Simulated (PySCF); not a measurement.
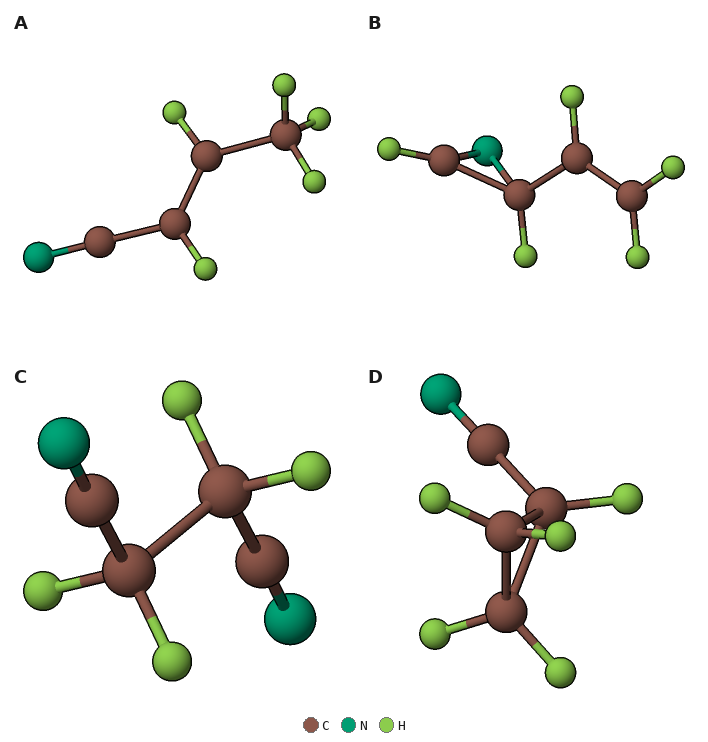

Source: calculation with PySCF.

Which panel belongs to which SMILES?
(1) N#CC1CC1
(2) C/C=C/C#N
(3) C=C[C@H]1C=N1
(4) N#CCCC#N

Answer. A is (2), B is (3), C is (4), D is (1).

Timing: 4 timed runs behind this (inputs of 10 atoms) took 8 to 19 s of wall time each, on one thread (processor not recorded).
